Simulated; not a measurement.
System: Bi, space group P4/mbm, 6 atoms in the cell.

```xyz
6
Lattice="8.3137 0.0000 0.0000 0.0000 8.3137 0.0000 0.0000 0.0000 3.3004" Properties=species:S:1:pos:R:3 pbc="T T T"
Bi    1.0893    3.0676    0.0000
Bi    3.0676    7.2245    0.0000
Bi    7.2245    5.2461    0.0000
Bi    5.2461    1.0893    0.0000
Bi    0.0000    0.0000    0.0000
Bi    4.1569    4.1569    0.0000
```

Method: DFT PBE, scalar-relativistic, plane waves, PAW, no spin polarisation, 6×6×12 k mesh, 420 eV cutoff, Gaussian smearing of 0.1 eV.

What will the band structure and density of states look like? The path is Γ–X–M–Γ–Z–R–A–Z|X–R|M–A.

A metal: 6 bands cross the Fermi level along this path. Bands cross the Fermi level on every line of the path. At R the nearest levels lie 0.18 eV below and 2.30 eV above the Fermi level. The density of states at the Fermi level is about 4.1 per eV and cell (mean within 0.25 eV), or 0.69 per atom.

The structure is an invented one, so it need not be a known or stable phase. Spin-orbit coupling is left out, which matters for Bi.

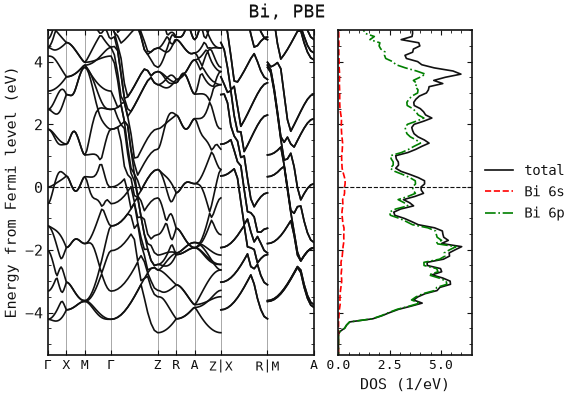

Band structure and density of states. Energies are counted from the Fermi level. The partial curves are projected on Löwdin-orthogonalised atomic shells.

Run time: the PBE single point behind this (6 atoms in its input) took 3.9 min on one thread of Arm Neoverse V1, with a peak memory of 1.2 GiB. Launch command: `dft run input.yaml --threads 1 --pin off --max-ram 2560MiB --backend cpu --events-out ev --progress --plain --runs-dir out`. The host was shared, and the program was a development build.
